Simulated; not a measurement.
# YAs (honeycomb monolayer): the gap up the ladder of methods

Wanted: a ladder of band gaps for YAs (honeycomb monolayer), cheapest first.

Program: an electronic-structure code. Level of theory: density functionals, hybrids and G0W0, plane waves, PAW. Results are calculated unless marked as measured.

In doubt: masses and optical values from hybrid runs of this build are listed as unsure (step 7), which bears on the screening that GW takes from such a start.

## (1) Starting point

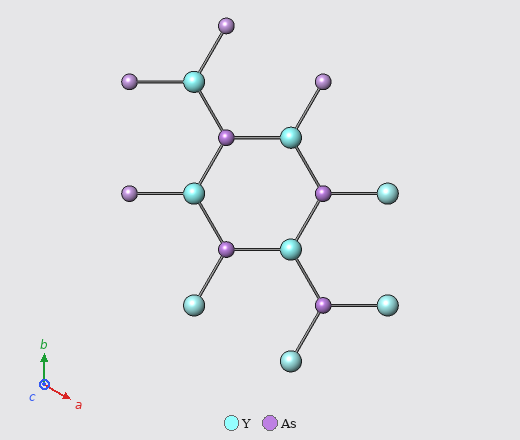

Start, viewed from above; yttrium teal, arsenic purple. 2×2×1 cells are drawn. Some periodic images of atoms are drawn too.

The cell holds 2 atoms: 1 Y and 1 As. Cell: a = 4.699 Å, b = 4.699 Å, c = 23.200 Å, α = 90.0°, β = 90.0°, γ = 120.0°. Vacuum lies along c.

The structure was relaxed with PBE. The runs that relaxed it are not among those shown. The default PAW set here is soft_2. Its files were made with PBE. The Coulomb interaction is cut off across the vacuum.

## (2) PBE on the 6×6×1 mesh

The cheap functional maps the bands first; the places of the edges decide which points the dearer methods must see.

This step: DFT, PBE, plane waves, PAW.

Contents of input.yaml:

```yaml
crystal:
  lattice:
    - [4.6985374882, 0.0, 0.0]
    - [-2.3492687441, 4.0690528254, 0.0]
    - [0.0, 0.0, 23.2]
  atoms:
    - { symbol: "Y", position: [0.3333333333, 0.6666666667, 0.4999703186] }
    - { symbol: As, position: [0.6666666667, 0.3333333333, 0.5000296814] }
  periodic: [true, true, false]
kpoints:
  mp_grid: { grid: [6, 6, 1] }
  band_path:
    path:
      - [0, 0, 0]
      - [0.5, 0, 0]
      - [0.3333333333333, 0.3333333333333, 0]
      - [0, 0, 0]
    npoints: 10
hamiltonian:
  xc: pbe
scf:
  occupations: { method: fermi_dirac, width: 0.02 }
  n_extra_bands: 4
output:
  eigenvalues: true
  write_density: true
  write_potential: true
  elf: true
  volumetric_format: npy
```

Run with:

```bash
$ dft run input.yaml --threads 8 --pin off --max-ram 13824MiB --backend cpu --events-out ev --progress --plain --runs-dir out
```

Numbers of over 12 decimals in the logs are rounded to 6 here.

The log of the run:

```text
scf.n_extra_bands = 4 over 13 filled bands (N_el = 26.0): the run solves 17 bands
Engine: dft, aarch64-unknown-linux-gnu
Pseudopotentials: kind: paw
Pseudopotential: Y, paw, valence charge 11, recommended cutoff 420 eV (normal), Y.paw
Pseudopotential: As, paw, valence charge 15, recommended cutoff 420 eV (normal), As.paw
Functional definition: PBE
  parameter kappa = 0.804
  parameter beta = 0.066725
  exchange = pbe_x(kappa = kappa, mu = beta*pi^2/3)
  correlation = pbe_c(beta = beta)
Crystal: 2 atoms, lattice volume = 443.551 Å³
Basis set: ecut = 420 eV, 8675 PW (Γ)
Bands: 17, of which v1, the nominal top of the filled ones, is band 13 counted from 1 (12 counted from 0)
Symmetry: 6 space group operations
Space group: P3m1 (ITA 156), of the structure as read, at distance tolerance 7.6e-5 Å
k-points: 7 of 36 (time reversal used)
Non-local potential: Y, projectors of the file, l = 0: 3, l = 1: 2, l = 2: 2, l = 3: 1
Non-local potential: As, projectors of the file, l = 0: 2, l = 1: 2, l = 2: 3, l = 3: 1
PAW form: soft (Blöchl's): semilocal exchange-correlation on the pseudo side does not see the compensation charge
PAW one-centre angular grid: Y, 590 points (default); XC on 64 Gauss nodes
PAW one-centre angular grid: As, 590 points (default); XC on 64 Gauss nodes
Initial density: superposition of atomic densities (neutral atoms: chi_scale 0, normalization atom), corrected by the library's trained network
Initial wavefunctions: pseudopotential atomic-orbital guess
Functional: x = pbe(κ = 0.804, μ = 0.219515), c = pbe(β = 0.066725)
SCF iter   1: F=—  HF=-8705.569425 eV  |F-HF|=—  |Δ(HF+E_count)|=         —  Δρ=1.04e-3  dr2=5.49e-3  ethr=1.77e-3  ⟨swp⟩=9.4  Hψ=765  notcnv=0
preconditioner: auto → Resta (q_TF=auto, 1.700 Å⁻¹)  ε∞=1.8  [insulator: Δε(μ)=1.658 eV  Ē_g=5.555 eV  σ=0.020 eV  W_gap=1.00  n_scr=42 (ndim 8)  ℏωp=5.0 eV  f_vac=0.786  D(μ)=0.00/eV (n_scr^D=0)  ε∞_Penn≈1.8  vacuum switching on, ρ_ref=2.2e-3 e/Å³]
SCF iter   2: F=—  HF=-8705.568214 eV  |F-HF|=—  |Δ(HF+E_count)|=   1.21e-3  Δρ=4.61e-4  dr2=1.00e-3  ethr=2.11e-5  ⟨swp⟩=3.6  Hψ=332  notcnv=0
SCF iter   3: F=—  HF=-8705.568729 eV  |F-HF|=—  |Δ(HF+E_count)|=   5.15e-4  Δρ=1.03e-4  dr2=8.75e-5  ethr=3.86e-6  ⟨swp⟩=2.7  Hψ=211  notcnv=0
SCF iter   4: F=—  HF=-8705.568792 eV  |F-HF|=—  |Δ(HF+E_count)|=   6.31e-5  Δρ=3.93e-5  dr2=1.15e-5  ethr=3.36e-7  ⟨swp⟩=3.0  Hψ=235  notcnv=0
SCF iter   5: F=—  HF=-8705.568799 eV  |F-HF|=—  |Δ(HF+E_count)|=   7.44e-6  Δρ=1.09e-5  dr2=1.55e-6  ethr=4.44e-8  ⟨swp⟩=3.3  Hψ=239  notcnv=0
SCF iter   6: F=—  HF=-8705.568800 eV  |F-HF|=—  |Δ(HF+E_count)|=   9.15e-7  Δρ=4.30e-6  dr2=4.48e-7  ethr=5.96e-9  ⟨swp⟩=2.6  Hψ=171  notcnv=0
SCF iter   7: F=-8705.568800 eV  HF=-8705.568800 eV  |F-HF|=4.75e-8  |Δ(HF+E_count)|=   4.93e-8  Δρ=1.86e-6  dr2=1.27e-8  ethr=3.85e-10  ⟨swp⟩=3.7  Hψ=480  notcnv=0
SCF 1 converged in 7 iterations: F = -8705.568800 eV  dr2 = 1.27e-8
[...]
NSCF: frozen V_eff on 31 k-points
WARN: The output density's exchange-correlation potential varies sharply where the density is thin. Do not read a vacuum level from v_tot or v_xc, or from such a field of the output density. On a cell that repeats whose density bears no net charge and no dipole along the vacuum's axis use v_es (v_loc + v_h of the components); under efield.dipole_correction with no amplitude use v_es + v_field, which holds any externa [...]
SCF converged after 7 iterations
Free energy (F): -8705.568800 eV
Harris-Foulkes:  -8705.568800 eV  (|F-HF|=4.75e-8)
Internal energy: -8705.568800 eV  (E = F + TS)
E sigma→0 (E₀):  -8705.568800 eV
Fermi energy:    -3.652025 eV
--- Per-component energies (eV) ---
  E_band       = -689.357217
  E_kinetic    = 407.424226
  E_local      = -19308.703434  (includes V_loc(G=0)·N_el)
  E_nonlocal   = -621.027904
  E_hartree    = 9465.701450
  E_xc         = -251.986398
  E_vxc        = -277.428307  (∫ρ·V_xc dr)
  E_paw        = -4660.451055  (= ΣΔE_a)
  E_vpaw       = 178.969773  (= ΣTr[D̂ρ^β])
  E_aug_tail   = 0.000011  (compensation charges beyond the density's cutoff)
  E_ewald      = 6263.474304
  E_smearing   = -0.000000  (= −TS)
  E_closure    = -0.000000  (closes the sum)
  Σ components = -8705.568800   (vs F -8705.568800, Δ=0.00e0)
--- Band table (eV; the first three rows and the last of 7) ---
  k-point 0: bands = [... 9 lower, -13.3483, -5.5262, -5.5262, -4.7338, -2.8293, -1.5116, -1.5116, -0.5923]
  k-point 1: bands = [... 9 lower, -13.2329, -5.7459, -5.3216, -4.7760, -2.6273, -1.5913 (-1.5913°), -1.3788, -0.1530]
  k-point 2: bands = [... 9 lower, -12.9948, -5.9988, -4.8465, -4.8229, -2.2534, -1.7394, -1.1703, -1.1537]
  k-point 6: bands = [... 9 lower, -12.8096, -5.7139, -4.8648, -4.8379, -2.4703, -2.4082, -1.9626, -0.2699]
  ° read free of the cell's end (the report's vacuum.weakly_bound_levels)
```

Wall time 2.3 s (8 threads of Arm Neoverse V1, shared host); peak memory 0.74 GiB; 16 s of CPU time.

Numbers from this step:

| Item | Value |
| --- | --- |
| filled bands | 13 |
| gap | 1.668 eV |
| valence top at | M |
| conduction bottom at | Γ |
| least direct gap | 1.905 eV |
| cell height | 23.2 Å |
| thickness between outer atoms | 0.001377 Å |
| ionisation potential (top face) | 4.499 eV |
| electron affinity (top face) | 2.832 eV |

The gap is indirect, with the least direct gap 0.24 eV higher.

## (3) PBE+SOC on the 6×6×1 mesh

Spin-orbit coupling can split or shift the edges; a non-collinear run measures by how much.

This step: DFT, PBE with spin-orbit coupling, plane waves, PAW.

Edit input.yaml of step 2 so:

```diff
@@ -21,4 +21,7 @@
 scf:
-  occupations: { method: fermi_dirac, width: 0.02 }
-  n_extra_bands: 4
+  occupations: { method: fixed }
+  n_extra_bands: 8
+magnetization:
+  noncollinear: true
+  spin_orbit: true
 output:
```

The log of the run:

```text
[...]
non-collinear run that drives no moment, with spin-orbit: no starting moment large enough to seed its density (crystal.atoms[].spin), no starting occupations that ask for one, no magnetisation constraint and no magnetic field, so the semilocal B_xc is pinned to zero
Crystal: 2 atoms, lattice volume = 443.551 Å³
Basis set: ecut = 420 eV, 8675 PW (Γ)
Bands: 34, of which v1, the nominal top of the filled ones, is band 26 counted from 1 (25 counted from 0)
Symmetry: 6 space group operations + 6 with time reversal
[...]
k-points: 7 of 36 (time reversal used)
Projection manifold: j_resolved (fully-relativistic pseudo-atomic orbitals)
[...]
SCF converged after 9 iterations
Magnetization: |M| = 0.0000 μB,  M = (+0.0000, +0.0000, +0.0000) μB
Absolute magnetization: 0.0000 μB (∫|m|)
  site 0: m = (+0.0000, +0.0000, +0.0000) μB, |m| = 0.0000 μB  (R = 1.12 Å)
  site 1: m = (+0.0000, +0.0000, +0.0000) μB, |m| = 0.0000 μB  (R = 1.12 Å)
Free energy (F): -8706.421791 eV
[...]
Internal energy: -8706.421791 eV  (E = F + TS)
E sigma→0 (E₀):  -8706.421791 eV
Fermi energy:    -4.492361 eV
[...]
--- Band table (eV; the first three rows and the last of 7) ---
  k-point 0: bands = [... 22 lower, -5.4713, -5.4713, -4.7308, -4.7308, -2.8296, -2.8296, -1.5311 (-1.5310°), -1.5311 (-1.5310°), ... 4 higher]
  k-point 1: bands = [... 22 lower, -5.3209, -5.3209, -4.7718, -4.7718, -2.6279, -2.6278, -1.5917 (-1.5917°), -1.5917 (-1.5916°), ... 4 higher]
  k-point 2: bands = [... 22 lower, -4.8855, -4.8854, -4.7846, -4.7846, -2.2546, -2.2546, -1.7378, -1.7378, ... 4 higher]
  k-point 6: bands = [... 22 lower, -4.9444, -4.8533, -4.8366, -4.7751, -2.5070, -2.4331, -2.4228, -2.3951, ... 4 higher]
  ° read free of the cell's end (the report's vacuum.weakly_bound_levels)
```

The job ended after 14 s (8 threads; peak memory 1.9 GiB; 1.9 min of CPU time).

This step gave:

- filled bands: 26
- gap: 1.663 eV
- valence top at: M
- conduction bottom at: Γ
- least direct gap: 1.901 eV
- cell height: 23.2 Å
- thickness between outer atoms: 0.001377 Å
- ionisation potential (top face): 4.495 eV
- electron affinity (top face): 2.832 eV

The gap is that of PBE.

## (4) HSE06 on the 3×3×1 mesh

HSE06 mixes in a quarter of exact exchange at short range. Exchange couples all pairs of k points, which makes a full band path dear, so levels are read on the mesh and at chosen points.

This step: DFT, HSE06, plane waves, PAW.

Contents of input.yaml:

```yaml
crystal:
  lattice:
    - [4.6985374882, 0.0, 0.0]
    - [-2.3492687441, 4.0690528254, 0.0]
    - [0.0, 0.0, 23.2]
  atoms:
    - { symbol: "Y", position: [0.3333333333, 0.6666666667, 0.4999703186] }
    - { symbol: As, position: [0.6666666667, 0.3333333333, 0.5000296814] }
  periodic: [true, true, false]
kpoints:
  mp_grid: { grid: [3, 3, 1] }
  band_path:
    path: [[0.0, 0.0, 0.0], [0.5, 0.0, 0.0], [0.3333333333, 0.3333333333, 0.0]]
    npoints: 1
hamiltonian:
  xc: hse06
scf:
  occupations: { method: fixed }
  n_extra_bands: 4
  convergence: { dr2_threshold: 1.0e-10 }
output:
  eigenvalues: true
```

The log of the run:

```text
[...]
davidson cushion auto → on  (no smearing: the cushion is to keep the highest requested band from converging to the state above it; pin scf.eigensolver.cushion to override)
Crystal: 2 atoms, lattice volume = 443.551 Å³
Basis set: ecut = 420 eV, 8675 PW (Γ)
Bands: 17, of which v1, the nominal top of the filled ones, is band 13 counted from 1 (12 counted from 0)
Symmetry: 6 space group operations
[...]
k-points: 3 of 9 (time reversal used)
[...]
Internal energy: -8709.425487 eV  (E = F + TS)
E sigma→0 (E₀):  -8709.425487 eV
Fermi energy:    -5.197813 eV
[...]
--- Band table (eV) ---
  k-point 0: bands = [... 9 lower, -14.7114, -6.1357, -6.1357, -5.1978, -2.5203, -0.9812, -0.9812, -0.2961]
  k-point 1: bands = [... 9 lower, -14.3027, -6.6443, -5.3718, -5.2775, -1.8286, -1.2579, -0.8350, -0.8157]
  k-point 2: bands = [... 9 lower, -14.0893, -6.3242, -5.4640, -5.2592, -2.2201, -2.0621, -1.4547, 0.2689]
  the weakly bound empty levels are not read free of the cell's end (exact_exchange)
[key lines of the parts left out:]
Free energy (F): -8709.425487 eV
```

Run time: 15 s. Hardware: 8 threads; peak memory 1.1 GiB.

Numbers from this step:

```
gap                             : 2.512 eV
valence top at                  : M
conduction bottom at            : Γ
least direct gap                : 2.678 eV
ionisation potential (top face) : 5.035 eV
electron affinity (top face)    : 2.523 eV
```

The gap stands +0.84 eV against PBE.

## (5) PBE0 on the 3×3×1 mesh

PBE0 differs from HSE06 by long-range exchange, so the pair shows what that tail is worth.

This step: DFT, PBE0, plane waves, PAW.

Edit input.yaml of step 4 so:

```diff
@@ -15,3 +15,3 @@
 hamiltonian:
-  xc: hse06
+  xc: pbe0
 scf:
@@ -19,3 +19,2 @@
   n_extra_bands: 4
-  convergence: { dr2_threshold: 1.0e-10 }
 output:
```

The log of the run:

```text
[...]
Crystal: 2 atoms, lattice volume = 443.551 Å³
Basis set: ecut = 420 eV, 8675 PW (Γ)
Bands: 17, of which v1, the nominal top of the filled ones, is band 13 counted from 1 (12 counted from 0)
Symmetry: 6 space group operations
[...]
k-points: 3 of 9 (time reversal used)
[...]
SCF iter   1: F=—  HF=-8705.592608 eV  |F-HF|=—  |Δ(HF+E_count)|=         —  Δρ=1.07e-3  dr2=7.02e-3  ethr=1.77e-3  ⟨swp⟩=9.3  Hψ=229  notcnv=0
[...]
Internal energy: -8709.143420 eV  (E = F + TS)
E sigma→0 (E₀):  -8709.143420 eV
Fermi energy:    -5.578564 eV
[...]
--- Band table (eV) ---
  k-point 0: bands = [... 9 lower, -15.1409, -6.5324, -6.5324, -5.5786, -2.1804, -0.6105, -0.6105, -0.0901]
  k-point 1: bands = [... 9 lower, -14.7285, -7.0464, -5.7437, -5.6580, -1.4651, -0.8909, -0.4818, -0.4675]
  k-point 2: bands = [... 9 lower, -14.5130, -6.7011, -5.8486, -5.6371, -1.8845, -1.7166, -1.0781, 0.6364]
  the weakly bound empty levels are not read free of the cell's end (exact_exchange)
[key lines of the parts left out:]
Free energy (F): -8709.143420 eV
```

Elapsed: 15 s, on 8 threads; peak memory 1.1 GiB; 91 s of CPU time.

Numbers from this step:

```
gap                             : 3.196 eV
valence top at                  : M
conduction bottom at            : Γ
least direct gap                : 3.398 eV
ionisation potential (top face) : 5.378 eV
electron affinity (top face)    : 2.183 eV
```

The gap stands +1.53 eV against PBE.

## (6) G0W0@PBE, 6×6×1 mesh, 589 empty bands, screening to 70 eV

Now the one-shot GW correction: screening in the RPA, then the self-energy of the levels asked for.

This step: G0W0 on PBE, plane waves, PAW.

Contents of input.yaml:

```yaml
crystal:
  lattice:
    - [4.6985374882, 0.0, 0.0]
    - [-2.3492687441, 4.0690528254, 0.0]
    - [0.0, 0.0, 23.2]
  atoms:
    - { symbol: "Y", position: [0.3333333333, 0.6666666667, 0.4999703186] }
    - { symbol: As, position: [0.6666666667, 0.3333333333, 0.5000296814] }
  periodic: [true, true, false]
kpoints:
  mp_grid: { grid: [6, 6, 1] }
hamiltonian:
  xc: pbe
scf:
  occupations: { method: fixed }
  convergence: { dr2_threshold: 1.0e-10 }
gw:
  n_empty_bands: 589
  ecut_chi: 70.0
  qp_bands: [v2, c2]
  qp_kpoints: band_edges
  screening: { model: contour_deformation }
```

The log of the run:

```text
[...]
Crystal: 2 atoms, lattice volume = 443.551 Å³
Basis set: ecut = 420 eV, 8675 PW (Γ)
Bands: 17, of which v1, the nominal top of the filled ones, is band 13 counted from 1 (12 counted from 0)
Symmetry: 6 space group operations
[...]
k-points: 7 of 36 (time reversal used)
[...]
1    15     -1.5915    -7.7497    -4.6958   -13.3863  0.6884    -0.5971    -0.6506  root
[...]
6    12     -4.8650   -14.4041     1.4966   -11.9139  0.7280    -5.8985    -5.8585  root
     6    13     -4.8380   -13.1911     0.9907   -11.3155  0.7137    -5.7543    -5.7229  root
     6    14     -2.4705    -8.8915    -3.4292   -13.2421  0.7325    -1.5213    -1.5490  root
     6    15     -2.4084    -6.6429    -3.7723   -11.2555  0.7260    -1.5402    -1.5680  root
[key lines of the parts left out:]
SCF converged after 9 iterations
Free energy (F): -8705.568800 eV
Fermi energy:    -4.496954 eV
```

Wall time 4.4 min (8 threads); peak memory 10 GiB; 34 min of CPU time.

This step gave:

| Quantity | Value |
| --- | --- |
| bands summed | 602 |
| plane waves in the screening matrix | 589 |
| G0W0 gap on the mesh | 3.045 eV |
| k of the valence top | 0, -0.5, 0 |
| k of the conduction bottom | 0, 0, 0 |
| starting gap on the mesh | 1.668 eV |
| least direct G0W0 gap on the computed points | 3.531 eV |

The gap on the mesh goes from 1.67 eV to 3.05 eV, a correction of +1.38 eV. Between the two edge states, bare exchange in place of the xc potential would open the gap by 5.94 eV, and correlation takes back 4.57 eV.

## (7) G0W0@HSE06, 6×6×1 mesh, 274 empty bands, screening to 42 eV

The same correction from a different start measures what one shot leaves open. Bands and cutoff are not those of the step before, so part of the change comes from them.

This step: G0W0 on HSE06, plane waves, PAW.

Edit input.yaml of step 6 so:

```diff
@@ -12,9 +12,8 @@
 hamiltonian:
-  xc: pbe
+  xc: hse06
 scf:
   occupations: { method: fixed }
-  convergence: { dr2_threshold: 1.0e-10 }
 gw:
-  n_empty_bands: 589
-  ecut_chi: 70.0
+  n_empty_bands: 274
+  ecut_chi: 42.0
   qp_bands: [v2, c2]
```

The log of the run:

```text
[...]
Crystal: 2 atoms, lattice volume = 443.551 Å³
Basis set: ecut = 420 eV, 8675 PW (Γ)
Bands: 17, of which v1, the nominal top of the filled ones, is band 13 counted from 1 (12 counted from 0)
Symmetry: 6 space group operations
[...]
k-points: 7 of 36 (time reversal used)
[...]
SCF iter   1: F=—  HF=-8705.567696 eV  |F-HF|=—  |Δ(HF+E_count)|=         —  Δρ=1.09e-3  dr2=7.57e-3  ethr=1.77e-3  ⟨swp⟩=11.4  Hψ=559  notcnv=1
[...]
1    14     -2.2893    -3.6446    -2.9213    -7.1049  0.7958    -1.7429    -1.7503  root
     1    15     -1.0870    -7.3937    -4.0219   -12.3116  0.7418    -0.1623    -0.1910  root
[...]
6    12     -5.4661   -14.6657     1.4725   -12.6628  0.7722    -6.0029    -5.9965  root
     6    13     -5.2556   -13.1773     0.9886   -11.6145  0.7637    -5.8376    -5.8298  root
     6    14     -2.2243    -8.3855    -2.9906   -12.3944  0.7790    -1.1836    -1.2061  root
     6    15     -2.0700    -6.1584    -3.2294   -10.2054  0.7759    -1.2358    -1.2525  root
[key lines of the parts left out:]
Free energy (F): -8709.405310 eV
Fermi energy:    -5.038080 eV
```

Elapsed: 4.1 min, on 8 threads; peak memory 2.9 GiB.

This step gave:

```
bands summed                                 : 287
plane waves in the screening matrix          : 295
G0W0 gap on the mesh                         : 3.334 eV
k of the valence top                         : 0, -0.5, 0
k of the conduction bottom                   : 0, 0, 0
starting gap on the mesh                     : 2.513 eV
least direct G0W0 gap on the computed points : 3.876 eV
```

Against the run with 6×6×1 mesh, 589 empty bands, screening to 70 eV on PBE, the gap moves by +0.29 eV, while the start moved by +0.85 eV.

## (8) The ladder

Times are wall times on 8 threads of Arm Neoverse V1, shared host, good to a factor of about two. G0W0 rows are gaps on the mesh, lowered by the amount that the mesh misses the start's edges, a rough step that assumes the same correction there, and left as they are where G0W0 moved an edge. Each GW time includes its own self-consistent start, and the row with a band path holds that path's cost.

```csv
level,mesh,"empty bands, cutoff",gap (eV),least direct gap (eV),time
PBE,6×6×1,-,1.67,1.90,2.3 s
PBE+SOC,6×6×1,-,1.66,1.90,14 s
HSE06,3×3×1,-,2.51,2.68,15 s
PBE0,3×3×1,-,3.20,3.40,15 s
G0W0@PBE,6×6×1,"589, 70 eV",3.05,-,4.4 min
G0W0@HSE06,6×6×1,"274, 42 eV",3.33,-,4.1 min
```

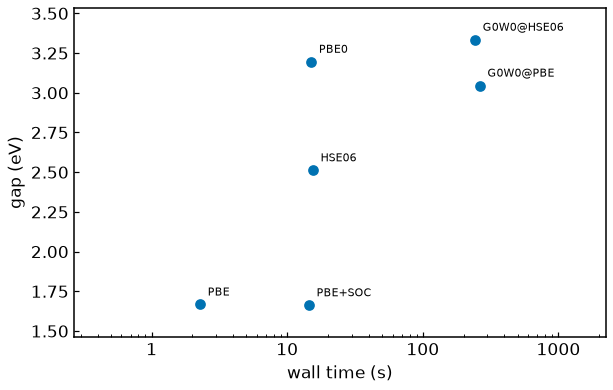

Gap against wall time for each level.

## (9) What came out

| Quantity | Value |
| --- | --- |
| PBE | 1.67 eV |
| PBE+SOC | 1.66 eV |
| HSE06 | 2.51 eV |
| PBE0 | 3.20 eV |
| G0W0@PBE | 3.05 eV (602 bands) |
| G0W0@HSE06 | 3.33 eV (287 bands) |
| how G0W0 is read | gap on the mesh, lowered by the amount that the mesh misses the start's edges, a rough step that assumes the same correction there |
| known limits | not at the basis limit; coarse mesh for a sheet; no spin-orbit coupling |

The lowest rung within 0.25 eV of G0W0@PBE is PBE0 (3.20 eV), though that yardstick moves with the start of G0W0. Of the functionals, PBE0 lies nearest G0W0@PBE (+0.15 eV), at 0.057 times its time. The G0W0 values span 0.29 eV over their starting points, which themselves span 0.85 eV; the highest and lowest are at different counts of bands, so the spread is not like for like. PBE0 lies 0.68 eV above HSE06, from the long-range exchange that HSE06 screens away. Spin-orbit coupling changes the PBE gap by −0.005 eV; only rows marked SOC hold it. The G0W0 rows differ in bands and cutoff, so their differences hold a basis part of either sign. Bands and cutoff are finite, so the gap is not at the basis limit. The miss can reach some tenths of an eV and take either sign; the mesh is an error of its own. The mesh in the plane is coarse for a sheet; gap and any exciton binding can still move on denser ones.

[Paths, hosts, dates, memory and timing lines, banners, echoed tables and standing remarks are left out of the program output.]

[Logs are printed without paths, hosts, clocks, repeated set-up lines and the standing remarks that a program may print on its own settings, such as how far it seeks lower states.]

[Runs of the session that timed out or met a known fault of the program may be left out.]

[Cells called generated may have been cut or substituted from an entry of the Crystallography Open Database or the Materials Project.]

[Hosts, paths, dates, database ids (printed as entryN), source tags and the programs' standing remarks are cut or masked in the printed files.]
